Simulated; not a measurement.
# Cd interstitial in CdSe: how the atoms around it move

A Cd interstitial in CdSe, a crystal with space group P6₃mc: charge state −1, in a supercell of 73 atoms whose total spin moment was set to 1 μB. The atoms were relaxed with r²SCAN.

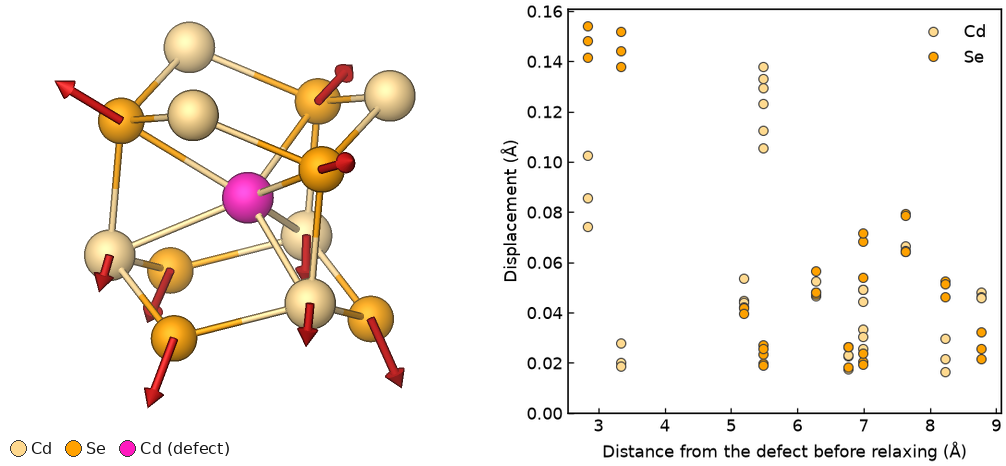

Left: the surroundings of the defect before relaxing, with arrows 10 times as long as the displacements. Right: how far each other atom moves.

The nearest neighbours of the Cd atom are three Cd and three Se. Their distance from it grows from 2.84 to 2.94 Å on average. They don't all do so alike: afterwards they lie between 2.90 and 2.98 Å away. The largest displacement of another atom is 0.15 Å; beyond 6.5 Å, half the shortest distance between a defect and its periodic image, no atom moves by more than 0.08 Å.

Measured cost: 19 s on 1 × NVIDIA GB200 (shared by up to 2 runs) with 32 threads of Arm Neoverse V2, shared host (relaxation of atoms, r2SCAN, spin-polarised, Cd37Se36, 73 atoms, charge -1, k-mesh 1×1×1, cutoff 500 eV).
